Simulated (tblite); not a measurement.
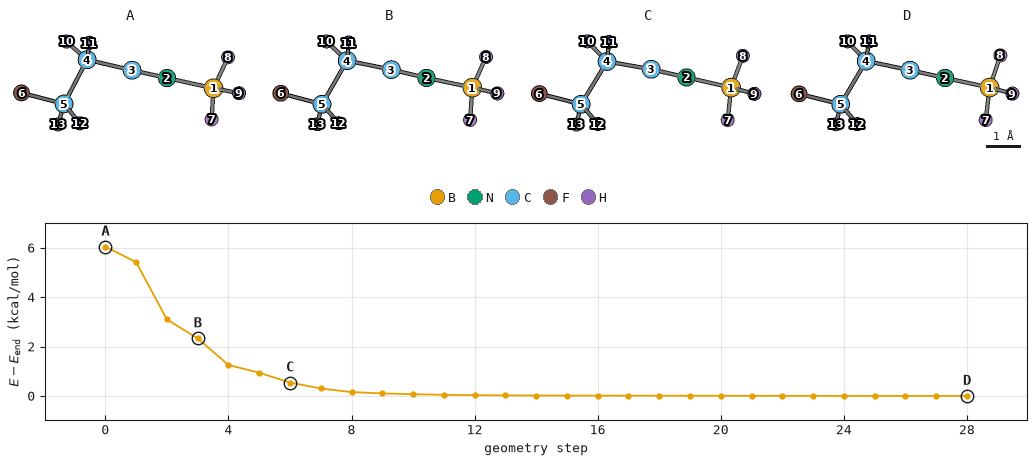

Frames of a relaxation of C$_{3}$H$_{7}$BFN, marked on the history of the run. Style: ball-and-stick. Shown at a tilt.

Method: tblite 0.8.0, GFN2-xTB geometry optimisation, gas phase. 

> Describe the path.

Over 28 geometry steps the energy falls by 6.05 kcal/mol. The atom that moves furthest after the best rigid fit is H8 (0.15 Å). By element the largest moves are H 0.15 Å, C 0.07 Å, B 0.04 Å, F 0.03 Å, N 0.03 Å. Some distances before and after: B1–N2 1.519 → 1.459 Å, C3–C4 1.480 → 1.437 Å, C5–F6 1.405 → 1.369 Å, B1–H7 1.171 → 1.192 Å. Among the angles between lasting bonds that change: H8–B1–H9 105.4° → 113.0°, H10–C4–H11 113.3° → 108.2°, N2–B1–H8 110.7° → 105.7°. Cost: 0.11 s on 1 thread of Arm Neoverse V1, on a shared host. From step 0 to 3: C4 moves most (0.04 Å), energy −3.72 kcal/mol. From step 3 to 6: H8 moves most (0.07 Å), energy −1.79 kcal/mol. From step 6 to 28: H atoms move most (0.05 Å), energy −0.54 kcal/mol.
